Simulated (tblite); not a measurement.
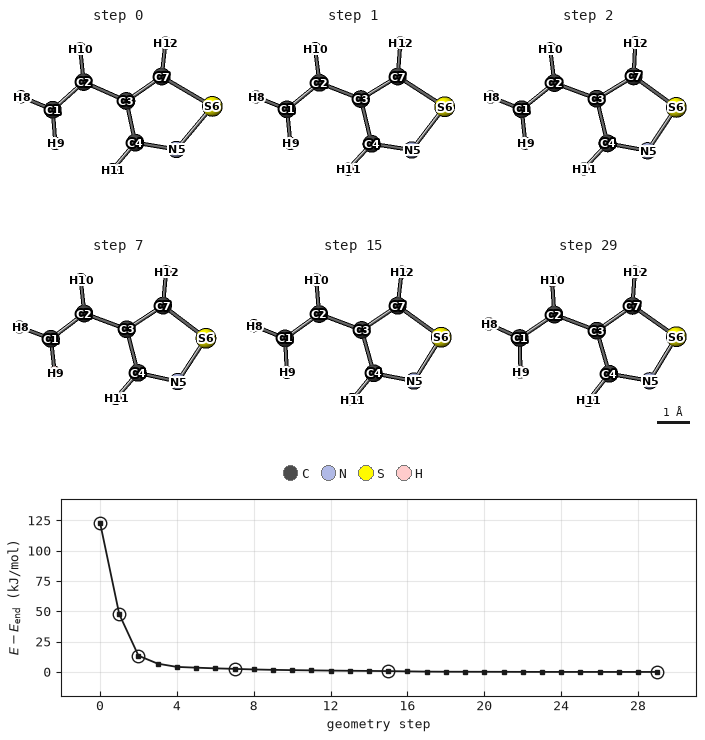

Frames of a relaxation of C5H5NS, marked on the history of the run. A ball-and-stick model, seen face on.

These are results of GFN2-xTB geometry optimisation, gas phase in tblite 0.8.0, not measurements. 

### What happens along the run?

The atom that moves furthest after the best rigid fit is S6 (0.19 Å). Largest moves by element: S 0.19 Å, H 0.19 Å, C 0.13 Å, N 0.11 Å. Among the contacts that change: S6–C7 1.873 → 1.708 Å, N5–S6 1.779 → 1.633 Å, C3–C4 1.352 → 1.421 Å, C4–H11 1.114 → 1.076 Å. Among the angles between lasting bonds that change: N5–S6–C7 80.4° → 93.8°, C1–C2–C3 114.4° → 125.3°, C4–N5–S6 120.5° → 111.2°. Over 29 geometry steps the energy falls by 123.2 kJ/mol. From step 0 to 1: S6 moves most (0.09 Å), energy −75.5 kJ/mol. From step 1 to 2: S6 moves most (0.11 Å), energy −34.3 kJ/mol. From step 2 to 7: H11 moves most (0.06 Å), energy −10.9 kJ/mol. From step 7 to 15: H9 moves most (0.09 Å), energy −1.84 kJ/mol. From step 15 to 29: H atoms move most (0.06 Å), energy −0.69 kJ/mol.

| step | E − E(0), kJ/mol |
| --- | --- |
| 0 | 0.00 |
| 1 | -75.53 |
| 2 | -109.80 |
| 3 | -116.36 |
| 4 | -119.06 |
| 5 | -119.69 |
| 6 | -120.25 |
| 7 | -120.68 |
| 8 | -121.15 |
| 9 | -121.49 |
| 10 | -121.72 |
| 11 | -121.91 |
| 12 | -122.10 |
| 13 | -122.25 |
| 14 | -122.37 |
| 15 | -122.52 |
| 16 | -122.74 |
| 17 | -122.95 |
| 18 | -123.04 |
| 19 | -123.07 |
| 20 | -123.09 |
| 21 | -123.12 |
| 22 | -123.16 |
| 23 | -123.19 |
| 24 | -123.20 |
| 25 | -123.20 |
| 26 | -123.21 |
| 27 | -123.21 |
| 28 | -123.21 |
| 29 | -123.21 |
